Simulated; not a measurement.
# Nb2Al: a trial structure relaxed

Aim: relax Nb2Al from this start, YCd2 type (P-3m1, No. 164), and see where it ends.

Program: an electronic-structure code. Level of theory: DFT PBE, scalar-relativistic, plane waves, PAW. These are calculated values, not measurements.

## 1. The starting structure

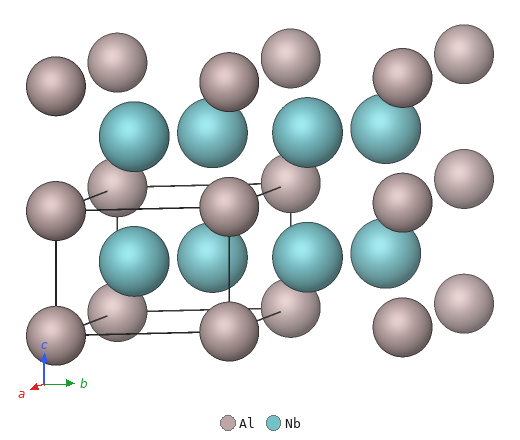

Start, viewed slightly off an axis; aluminium light grey, niobium teal. 1×2×2 cells are drawn. Atoms on the faces are drawn again on the opposite ones.

Structure file:

```
CELL_PARAMETERS angstrom
4.18206 0.00000 0.00000
-2.09103 3.62177 0.00000
0.00000 0.00000 2.99906
ATOMIC_POSITIONS crystal
Al 0.00000 0.00000 0.00000
Nb 0.33333 0.66667 0.47830
Nb 0.66667 0.33333 0.52170
```

## 2. A first look at the start

input.yaml

```yaml
crystal:
  lattice:
    - [4.1820605331, 0.0, 0.0]
    - [-2.0910302666, 3.6217706619, 0.0]
    - [0.0, 0.0, 2.9990554608]
  atoms:
    - { symbol: Al, position: [0.0, 0.0, 0.0] }
    - { symbol: Nb, position: [0.3333333333, 0.6666666667, 0.4783] }
    - { symbol: Nb, position: [0.6666666667, 0.3333333333, 0.5217] }
basis:
  ecutwfc: 420
kpoints:
  mp_grid: { grid: [6, 6, 6] }
hamiltonian:
  xc: pbe
scf:
  occupations: { method: gaussian, width: 0.1 }
  lower_state_search: "off"
output:
  forces: true
  stress: true
  eigenvalues: true
```

Launch:

```bash
dft run input.yaml --threads 1 --pin off --max-ram 2560MiB --backend cpu --events-out ev --progress --plain --runs-dir out
```

Standard output, shortened:

```text
[...]
SCF converged after 6 iterations
Free energy (F): -9640.713269 eV
[...]
E sigma→0 (E₀):  -9640.706944 eV
Entropy (-TS):   -0.012650 eV (-4.217 meV/atom)
Fermi energy:    17.930665 eV
[...]
--- Forces (eV/Å), atoms counted from 1 ---
  atom   1  Al     0.00000000    -0.00000000     0.00000000
  atom   2  Nb     0.00000000     0.00000000    -0.27892977
  atom   3  Nb    -0.00000000    -0.00000000     0.27892977
[...]
--- Stress (GPa, compression-positive) ---
       43.735056      -0.000000       0.000000
       -0.000000      43.735056      -0.000000
        0.000000      -0.000000       8.677052
  P = ⅓ Tr σ = 32.0491 GPa (320.491 kbar)
--- Band table (eV; the first three rows and the last of 34) ---
  k-point 0: bands = ["-37.1758", "-36.2651", "-14.1957", "-14.1957", "-12.8214", "-12.1800", "-11.9923", "-11.9923", "8.7356", "14.0218", "14.8993", "14.8993", "17.4866", "18.0758", "18.0758", "18.1678", "18.1678", "21.1121", "21.1121"]
[...]
```

Wall time 1.6 s (1 thread of Intel Xeon 6975P-C (Granite Rapids), shared host); peak memory 0.34 GiB.

From the probe: pressure 32.0 GPa, largest force 0.28 eV/Å, gap on this mesh none (metal). Stress or forces are large, so a loose relaxation on a coarse mesh comes first.

## 3. A loose first relaxation

input.yaml, as its differences from that of step 2:

```diff
@@ -22 +22,6 @@
   eigenvalues: true
+relax:
+  adjacent_minimum: "off"
+  f_tol: 0.04
+  max_steps: 70
+  cell: { stress_tol: 0.4 }
```

Launch:

```bash
dft run input.yaml --threads 1 --pin off --max-ram 2560MiB --backend cpu --events-out ev --progress --plain --runs-dir out
```

Standard output:

```text
Warning: RAYON_NUM_THREADS=1 ignored (pool sized by the plan → 1); use --threads N
Engine: dft, x86_64-unknown-linux-gnu
Pseudopotentials: kind: paw
Pseudopotential: Al, paw, valence charge 3, recommended cutoff 420 eV (normal), Al.paw
Pseudopotential: Nb, paw, valence charge 13, recommended cutoff 420 eV (normal), Nb.paw
Functional definition: PBE
  parameter kappa = 0.804
  parameter beta = 0.06672455060314922
  exchange = pbe_x(kappa = kappa, mu = beta*pi^2/3)
  correlation = pbe_c(beta = beta)
Crystal: 3 atoms, lattice volume = 45.425 Å³
Basis set: ecut = 420 eV, 869 PW (Γ), exchange–correlation on 60×60×48 points (8 copies of the dense FFT grid, shifted against one another)
Bands: 19, of which v1, the nominal top of the filled ones, is band 15 counted from 1 (14 counted from 0)
Symmetry: 12 space group operations
Space group: P-3m1 (ITA 164), of the structure as read, at distance tolerance 3.6e-5 Å
k-points: 34 of 216
Non-local potential: Al, projectors of the file, l = 0: 2, l = 1: 2, l = 2: 1
Non-local potential: Nb, projectors of the file, l = 0: 3, l = 1: 2, l = 2: 2, l = 3: 1
PAW form: soft (Blöchl's): semilocal exchange-correlation on the pseudo side does not see the compensation charge
PAW one-centre angular grid: Al, 110 points (default); XC on 64 Gauss nodes
PAW one-centre angular grid: Nb, 590 points (default); XC on 64 Gauss nodes
Initial density: superposition of atomic densities (neutral atoms: chi_scale 0, normalization atom), corrected by the library's trained network
Initial wavefunctions: pseudopotential atomic-orbital guess
Functional: x = pbe(κ = 0.804, μ = 0.2195149727645171), c = pbe(β = 0.06672455060314922)
SCF iter   1: F=—  HF=-9640.718207 eV  |F-HF|=—  |Δ(HF+E_count)|=         —  Δρ=7.30e-3  dr2=2.02e-2  ethr=1.77e-3  ⟨swp⟩=5.2  Hψ=3147  notcnv=0
preconditioner: auto → none  [metal: Δε(μ)=0.093 eV  Ē_g=5.225 eV  σ=0.100 eV  W_gap=0.49  n_scr=8 (ndim 8)  ℏωp=19.9 eV  f_vac=0.000  D(μ)=2.55/eV (n_scr^D=26)  sad-step TF]
SCF iter   2: F=—  HF=-9640.715472 eV  |F-HF|=—  |Δ(HF+E_count)|=   2.73e-3  Δρ=4.35e-3  dr2=8.98e-3  ethr=6.97e-5  ⟨swp⟩=1.0  Hψ=918  notcnv=0
SCF iter   3: F=—  HF=-9640.713309 eV  |F-HF|=—  |Δ(HF+E_count)|=   2.16e-3  Δρ=5.24e-4  dr2=1.32e-4  ethr=3.10e-5  ⟨swp⟩=2.0  Hψ=849  notcnv=0
SCF iter   4: F=—  HF=-9640.713275 eV  |F-HF|=—  |Δ(HF+E_count)|=   3.40e-5  Δρ=9.52e-5  dr2=1.69e-6  ethr=4.55e-7  ⟨swp⟩=2.1  Hψ=912  notcnv=0
SCF iter   5: F=—  HF=-9640.713269 eV  |F-HF|=—  |Δ(HF+E_count)|=   5.36e-6  Δρ=2.10e-5  dr2=1.24e-7  ethr=5.83e-9  ⟨swp⟩=2.0  Hψ=1065  notcnv=0
SCF iter   6: F=-9640.713269 eV  HF=-9640.713269 eV  |F-HF|=7.55e-10  |Δ(HF+E_count)|=   4.55e-9  Δρ=2.38e-6  dr2=1.82e-9  ethr=3.45e-10  ⟨swp⟩=4.9  Hψ=2231  notcnv=0
SCF 1 converged in 6 iterations: F = -9640.713269 eV  dr2 = 1.82e-9
relax step   1: F+E_penalty+E_count = -9640.71326924 eV  Δ(F+E_penalty+E_count) = +0.000e0 eV  max|allowed force component| = 2.789e-1 eV/Å  Δτ_max = 0.0000 Å  P = +32.049 GPa  Ω = 45.425 Å³  (6 SCF iters, dr2 threshold 1.00e-7 eV, accepted)
Crystal: 3 atoms, lattice volume = 50.433 Å³
Basis set: ecut = 420 eV, 965 PW (Γ), exchange–correlation on 60×60×48 points (8 copies of the dense FFT grid, shifted against one another)
Initial density: handed on by an earlier stage of this run
Initial wavefunctions: those handed on with the density
iter 1 solved again at ethr=6.96e-5 eV; its pass at ethr=3.10e-3 eV (dr2=2.02e-2 eV) is discarded
SCF iter   1: F=—  HF=-9641.598200 eV  |F-HF|=—  |Δ(HF+E_count)|=         —  Δρ=8.73e-3  dr2=2.02e-2  ethr=6.96e-5  ⟨swp⟩=1.0  Hψ=3867  notcnv=0
preconditioner: auto → none  [metal: Δε(μ)=0.044 eV  Ē_g=4.715 eV  σ=0.100 eV  W_gap=0.24  n_scr=8 (ndim 8)  ℏωp=18.9 eV  f_vac=0.000  D(μ)=2.90/eV (n_scr^D=26)]
SCF iter   2: F=—  HF=-9641.593784 eV  |F-HF|=—  |Δ(HF+E_count)|=   4.42e-3  Δρ=3.91e-3  dr2=2.54e-3  ethr=6.95e-5  ⟨swp⟩=2.3  Hψ=894  notcnv=0
SCF iter   3: F=—  HF=-9641.593413 eV  |F-HF|=—  |Δ(HF+E_count)|=   3.71e-4  Δρ=6.72e-4  dr2=1.01e-4  ethr=8.76e-6  ⟨swp⟩=1.0  Hψ=646  notcnv=0
SCF iter   4: F=—  HF=-9641.593359 eV  |F-HF|=—  |Δ(HF+E_count)|=   5.40e-5  Δρ=5.34e-5  dr2=6.78e-7  ethr=3.50e-7  ⟨swp⟩=2.5  Hψ=936  notcnv=0
iter 5 did not close the SCF: its close was put off for the readings that it lacked (scf_convergence_deferred on its scf_iter line)
SCF iter   5: F=-9641.593359 eV  HF=-9641.593359 eV  |F-HF|=1.98e-9  |Δ(HF+E_count)|=   9.22e-8  Δρ=7.81e-6  dr2=8.54e-9  ethr=2.34e-9  ⟨swp⟩=2.4  Hψ=949  notcnv=0
SCF iter   6: F=-9641.593359 eV  HF=-9641.593359 eV  |F-HF|=1.44e-10  |Δ(HF+E_count)|=   3.87e-9  Δρ=1.21e-6  dr2=5.15e-10  ethr=2.95e-11  ⟨swp⟩=1.4  Hψ=2021  notcnv=0
SCF 2 converged in 6 iterations: F = -9641.593359 eV  dr2 = 5.15e-10
relax step   2: F+E_penalty+E_count = -9641.59335937 eV  Δ(F+E_penalty+E_count) = -8.801e-1 eV  max|allowed force component| = 5.336e-1 eV/Å  Δτ_max = 0.0103 Å  P = +9.678 GPa  Ω = 50.433 Å³  energy of the carried Pulay correction = -1.525e-3 eV  (6 SCF iters, dr2 threshold 3.00e-7 eV, accepted)
Crystal: 3 atoms, lattice volume = 52.120 Å³
Basis set: ecut = 420 eV, 1011 PW (Γ), exchange–correlation on 60×60×48 points (8 copies of the dense FFT grid, shifted against one another)
iter 1 solved again at ethr=2.40e-4 eV; its pass at ethr=3.10e-3 eV (dr2=6.96e-2 eV) is discarded
SCF iter   1: F=—  HF=-9642.200276 eV  |F-HF|=—  |Δ(HF+E_count)|=         —  Δρ=1.20e-2  dr2=7.01e-2  ethr=2.40e-4  ⟨swp⟩=1.0  Hψ=4347  notcnv=0
preconditioner: auto → none  [metal: Δε(μ)=0.022 eV  Ē_g=4.603 eV  σ=0.100 eV  W_gap=0.12  n_scr=8 (ndim 8)  ℏωp=18.5 eV  f_vac=0.000  D(μ)=2.22/eV (n_scr^D=26)]
SCF iter   2: F=—  HF=-9642.181005 eV  |F-HF|=—  |Δ(HF+E_count)|=   1.93e-2  Δρ=4.67e-3  dr2=4.39e-3  ethr=2.40e-4  ⟨swp⟩=2.5  Hψ=999  notcnv=0
SCF iter   3: F=—  HF=-9642.180723 eV  |F-HF|=—  |Δ(HF+E_count)|=   2.82e-4  Δρ=1.57e-3  dr2=4.08e-4  ethr=1.51e-5  ⟨swp⟩=1.7  Hψ=857  notcnv=0
SCF iter   4: F=—  HF=-9642.180773 eV  |F-HF|=—  |Δ(HF+E_count)|=   4.99e-5  Δρ=1.79e-4  dr2=1.54e-5  ethr=1.41e-6  ⟨swp⟩=2.0  Hψ=950  notcnv=0
SCF iter   5: F=—  HF=-9642.180754 eV  |F-HF|=—  |Δ(HF+E_count)|=   1.88e-5  Δρ=5.35e-5  dr2=4.11e-7  ethr=5.31e-8  ⟨swp⟩=2.0  Hψ=864  notcnv=0
SCF iter   6: F=-9642.180754 eV  HF=-9642.180754 eV  |F-HF|=4.73e-10  |Δ(HF+E_count)|=   1.80e-7  Δρ=6.03e-6  dr2=6.58e-9  ethr=1.03e-9  ⟨swp⟩=5.1  Hψ=2546  notcnv=0
SCF 3 converged in 6 iterations: F = -9642.180754 eV  dr2 = 6.58e-9
relax step   3: F+E_penalty+E_count = -9642.18075408 eV  Δ(F+E_penalty+E_count) = -5.874e-1 eV  max|allowed force component| = 3.029e-1 eV/Å  Δτ_max = 0.0456 Å  P = +1.663 GPa  Ω = 52.120 Å³  energy of the carried Pulay correction = -2.003e-3 eV  (6 SCF iters, dr2 threshold 3.00e-7 eV, accepted)
[... from here on, the SCF cycles and remarks between the steps are left out ...]
relax step   4: F+E_penalty+E_count = -9642.25345848 eV  Δ(F+E_penalty+E_count) = -7.270e-2 eV  max|allowed force component| = 2.548e-1 eV/Å  Δτ_max = 0.0403 Å  P = +1.362 GPa  Ω = 52.076 Å³  energy of the carried Pulay correction = -1.991e-3 eV  (6 SCF iters, dr2 threshold 3.00e-7 eV, accepted)
relax step   5: F+E_penalty+E_count = -9642.30744195 eV  Δ(F+E_penalty+E_count) = -5.398e-2 eV  max|allowed force component| = 3.635e-1 eV/Å  Δτ_max = 0.0607 Å  P = -0.254 GPa  Ω = 52.564 Å³  energy of the carried Pulay correction = -2.126e-3 eV  (6 SCF iters, dr2 threshold 3.00e-7 eV, accepted)
relax step   6: F+E_penalty+E_count = -9642.39714069 eV  Δ(F+E_penalty+E_count) = -8.970e-2 eV  max|allowed force component| = 9.688e-3 eV/Å  Δτ_max = 0.1976 Å  P = -2.380 GPa  Ω = 53.203 Å³  energy of the carried Pulay correction = -2.302e-3 eV  (6 SCF iters, dr2 threshold 3.00e-7 eV, accepted)
relax step   7: F+E_penalty+E_count = -9642.41338200 eV  Δ(F+E_penalty+E_count) = -1.624e-2 eV  max|allowed force component| = 1.253e-1 eV/Å  Δτ_max = 0.0190 Å  P = -1.185 GPa  Ω = 52.743 Å³  energy of the carried Pulay correction = -2.175e-3 eV  (6 SCF iters, dr2 threshold 3.00e-7 eV, accepted)
relax step   8: F+E_penalty+E_count = -9642.41691542 eV  Δ(F+E_penalty+E_count) = -3.533e-3 eV  max|allowed force component| = 1.424e-1 eV/Å  Δτ_max = 0.0551 Å  P = +1.451 GPa  Ω = 51.882 Å³  energy of the carried Pulay correction = -1.937e-3 eV  (6 SCF iters, dr2 threshold 3.00e-7 eV, accepted)
relax step   9: F+E_penalty+E_count = -9642.42393448 eV  Δ(F+E_penalty+E_count) = -7.019e-3 eV  max|allowed force component| = 3.512e-2 eV/Å  Δτ_max = 0.0225 Å  P = +0.191 GPa  Ω = 52.271 Å³  energy of the carried Pulay correction = -2.045e-3 eV  (6 SCF iters, dr2 threshold 3.00e-7 eV, accepted)
relax step  10: F+E_penalty+E_count = -9642.43261480 eV  Δ(F+E_penalty+E_count) = -8.680e-3 eV  max|allowed force component| = 3.527e-2 eV/Å  Δτ_max = 0.0000 Å  P = +0.406 GPa  Ω = 52.271 Å³  stress off target by 4.70e-1 GPa  SCF on the basis re-selected at this cell (its energy is not comparable with the rows above)  (6 SCF iters)
relax step  11: F+E_penalty+E_count = -9642.43293602 eV  Δ(F+E_penalty+E_count) = -3.212e-4 eV  max|allowed force component| = 6.115e-3 eV/Å  Δτ_max = 0.0063 Å  P = +0.023 GPa  Ω = 52.403 Å³  energy of the carried Pulay correction = -3.379e-5 eV  (6 SCF iters, dr2 threshold 3.00e-7 eV, accepted)
iter 1 solved again at ethr=9.79e-9 eV; its pass at ethr=3.10e-3 eV (dr2=2.84e-6 eV) is discarded
SCF iter   1: F=—  HF=-9642.433000 eV  |F-HF|=—  |Δ(HF+E_count)|=         —  Δρ=4.07e-6  dr2=2.09e-9  ethr=9.79e-9  ⟨swp⟩=3.6  Hψ=4812  notcnv=0
preconditioner: auto → none  [metal: Δε(μ)=0.024 eV  Ē_g=4.612 eV  σ=0.100 eV  W_gap=0.13  n_scr=8 (ndim 8)  ℏωp=18.5 eV  f_vac=0.000  D(μ)=2.49/eV (n_scr^D=26)]
iter 2 did not close the SCF: its close was put off for the readings that it lacked (scf_convergence_deferred on its scf_iter line)
SCF iter   2: F=-9642.432968 eV  HF=-9642.432968 eV  |F-HF|=3.66e-10  |Δ(HF+E_count)|=   3.23e-5  Δρ=1.99e-6  dr2=5.27e-10  ethr=7.20e-12  ⟨swp⟩=3.3  Hψ=1315  notcnv=0
iter 3 did not close the SCF: its close was put off for the readings that it lacked (scf_convergence_deferred on its scf_iter line)
SCF iter   3: F=-9642.432968 eV  HF=-9642.432968 eV  |F-HF|=1.66e-10  |Δ(HF+E_count)|=  2.64e-10  Δρ=1.12e-6  dr2=1.29e-10  ethr=1.82e-12  ⟨swp⟩=1.8  Hψ=694  notcnv=0
iter 4 did not close the SCF: its close was put off for the readings that it lacked (scf_convergence_deferred on its scf_iter line)
SCF iter   4: F=-9642.432968 eV  HF=-9642.432968 eV  |F-HF|=3.64e-12  |Δ(HF+E_count)|=  1.76e-10  Δρ=1.08e-7  dr2=9.01e-12  ethr=1.00e-12  ⟨swp⟩=2.0  Hψ=861  notcnv=0
iter 5 did not close the SCF: its close was put off for the readings that it lacked (scf_convergence_deferred on its scf_iter line)
SCF iter   5: F=-9642.432968 eV  HF=-9642.432968 eV  |F-HF|=0.00e0  |Δ(HF+E_count)|=  3.64e-12  Δρ=3.28e-8  dr2=4.93e-13  ethr=1.00e-12  ⟨swp⟩=1.0  Hψ=646  notcnv=0
SCF iter   6: F=-9642.432968 eV  HF=-9642.432968 eV  |F-HF|=0.00e0  |Δ(HF+E_count)|=    0.00e0  Δρ=9.10e-9  dr2=3.69e-14  ethr=1.00e-12  ⟨swp⟩=1.0  Hψ=1429  notcnv=0
SCF 12 converged in 6 iterations: F = -9642.432968 eV  dr2 = 3.69e-14
relax step  12: F+E_penalty+E_count = -9642.43296778 eV  Δ(F+E_penalty+E_count) = -3.177e-5 eV  max|allowed force component| = 6.111e-3 eV/Å  Δτ_max = 0.0000 Å  P = +0.022 GPa  Ω = 52.403 Å³  stress off target by 6.60e-2 GPa  SCF on the basis re-selected at this cell (its energy is not comparable with the rows above)  (6 SCF iters)
basis re-selected at this cell: Δ(F+E_penalty+E_count) = -3.177e-5 eV, ΔP = -0.000 GPa vs the last step (what re-selecting the basis moved, of the pressure what is left beyond the Pulay correction that the steps carried, after the strain that the cell walked since its last selection, with what the two solves' SCF thresholds leave and, on support functions, any second-order correction that the steps lacked; it is no measure of the basis error at this ecutwfc). This SCF's stress stands 6.60e-2 GPa from its target on what of the cell is left free (relax.cell.stress_tol is 4.00e-1 GPa) and its largest allowed force component is 6.11e-3 eV/Å (relax.f_tol is 4.00e-2 eV/Å): within both
SCF converged after 6 iterations
Free energy (F): -9642.432968 eV
Harris-Foulkes:  -9642.432968 eV  (|F-HF|=0.00e0)
Internal energy: -9642.420528 eV  (E = F + TS)
E sigma→0 (E₀):  -9642.426748 eV
Entropy (-TS):   -0.012440 eV (-4.147 meV/atom)
Fermi energy:    14.573355 eV
--- Per-component energies (eV) ---
  E_band       = -187.269120
  E_kinetic    = 813.718885
  E_local      = -1850.232165  (includes V_loc(G=0)·N_el)
  E_nonlocal   = 250.732813
  E_hartree    = 636.617579
  E_xc         = -391.175168
  E_vxc        = -455.372971  (∫ρ·V_xc dr)
  E_paw        = -6614.588039  (= ΣΔE_a)
  E_vpaw       = -219.350857  (= ΣTr[D̂ρ^β])
  E_aug_tail   = 0.000011  (compensation charges beyond the density's cutoff)
  E_ewald      = -2487.494442
  E_smearing   = -0.012440  (= −TS)
  E_closure    = 0.000000  (closes the sum)
  Σ components = -9642.432968   (vs F -9642.432968, Δ=0.00e0)
--- Forces (eV/Å), atoms counted from 1 ---
  atom   1  Al     0.00000000    -0.00000000     0.00000000
  atom   2  Nb    -0.00000000    -0.00000000    -0.00611053
  atom   3  Nb     0.00000000     0.00000000     0.00611053
  max |Σ_I F_I| component: 1.85e-17 eV/Å
--- Stress (GPa, compression-positive) ---
        0.000714       0.000000       0.000000
        0.000000       0.000714       0.000000
        0.000000       0.000000       0.066024
  P = ⅓ Tr σ = 0.0225 GPa (0.225 kbar)
--- Band table (eV; the first three rows and the last of 34) ---
  k-point 0: bands = ["-39.7400", "-39.5296", "-16.1368", "-16.1368", "-15.4403", "-15.4403", "-15.0414", "-14.9918", "6.4596", "11.7930", "11.7930", "12.4867", "12.8907", "14.5349", "14.5349", "17.6064", "17.7087", "17.7087", "18.2122"]
  k-point 1: bands = ["-39.6957", "-39.4956", "-16.0803", "-16.0803", "-15.4202", "-15.4202", "-15.3918", "-15.3017", "7.0695", "11.9506", "11.9506", "13.3383", "14.0135", "14.0135", "14.2893", "16.3033", "16.3033", "17.9608", "18.1740"]
  k-point 2: bands = ["-39.6046", "-39.4280", "-16.0378", "-15.9615", "-15.9615", "-15.9025", "-15.3840", "-15.3840", "8.7240", "12.0594", "12.0594", "12.8578", "12.8578", "13.6390", "15.7044", "15.7044", "17.9203", "17.9203", "17.9439"]
  k-point 33: bands = ["-39.4763", "-39.4763", "-16.3326", "-16.3326", "-15.9779", "-15.5646", "-15.5646", "-15.2928", "10.3519", "11.6426", "11.7485", "11.7485", "14.1701", "15.0964", "15.0964", "15.7447", "16.9056", "16.9056", "18.0825"]
--- Relaxed structure (10 steps of the walk, 10 accepted, 2 SCFs on fresh bases) ---
  F+E_penalty+E_count = -9642.43296778 eV   max|allowed force component| = 6.111e-3 eV/Å   (the final SCF, on the basis selected at the relaxed cell)
  cell:  # Å, volume = 52.4027 Å³
    - [4.688625419667905, 3.2364313073985936e-11, 3.012342137982374e-18]
    - [-2.3443127098619807, 4.060468722245698, -6.024684275964736e-18]
    - [2.1602224710115855e-18, -3.741615075384391e-18, 2.752531011116709]
  atoms:
    - { symbol: Al, position: [-2.1137503708158895e-34, -2.193529563928343e-34, 1.4460581828604028e-18] }
    - { symbol: Nb, position: [0.33333333333333326, 0.6666666666666664, 0.35768659660832985] }
    - { symbol: Nb, position: [0.6666666666666665, 0.33333333333333315, 0.6423134033916701] }
```

Run time: 20 s. Hardware: 1 thread of Intel Xeon 6975P-C (Granite Rapids), shared host; peak memory 0.37 GiB.

Step by step:

| step | E - E(step 1) (eV/cell) | largest force component (eV/Å) | pressure (GPa) | volume (Å³) |
| --- | --- | --- | --- | --- |
| 1 | 0.0000 | 0.2789 | 32.05 | 45.43 |
| 2 | -0.8801 | 0.5336 | 9.68 | 50.43 |
| 3 | -1.4675 | 0.3029 | 1.66 | 52.12 |
| 4 | -1.5402 | 0.2548 | 1.36 | 52.08 |
| 5 | -1.5942 | 0.3635 | -0.25 | 52.56 |
| 6 | -1.6839 | 0.0097 | -2.38 | 53.20 |
| 7 | -1.7001 | 0.1253 | -1.19 | 52.74 |
| 8 | -1.7036 | 0.1424 | 1.45 | 51.88 |
| 9 | -1.7107 | 0.0351 | 0.19 | 52.27 |
| 10 | -1.7193 | 0.0353 | 0.41 | 52.27 |
| 11 | -1.7197 | 0.0061 | 0.02 | 52.40 |
| 12 | -1.7197 | 0.0061 | 0.02 | 52.40 |

Step 1 is the start. Steps 10, 12 each repeat the geometry before them on a plane-wave basis chosen anew, so the energy can jump there without any move.

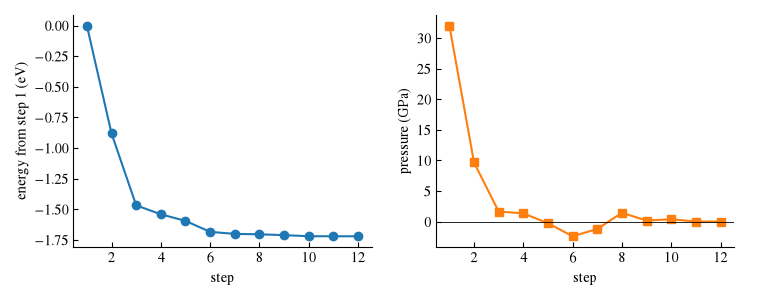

Energy and pressure along the relaxation.

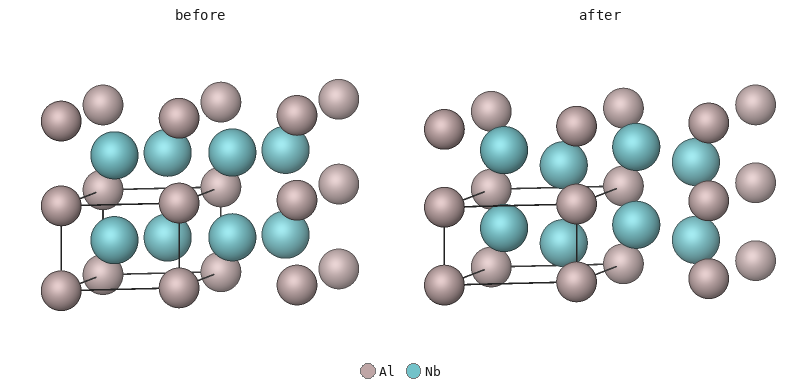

Before and after, at one scale.

|  | before | after | change |
| --- | --- | --- | --- |
| a (Å) | 4.182 | 4.689 | +12.1 % |
| b (Å) | 4.182 | 4.689 | +12.1 % |
| c (Å) | 2.999 | 2.753 | -8.2 % |
| volume (Å³/atom) | 15.14 | 17.47 | +15.4 % |
| shortest distance (Å) | 2.418 | 2.753 | +13.8 % |
| space group (0.01 Å) | P-3m1 | P-3m1 | same |

Forces and stress were held to the start's 12 operations: a distortion of lower symmetry was not tested.

(Part 1 of 2 ends here.)
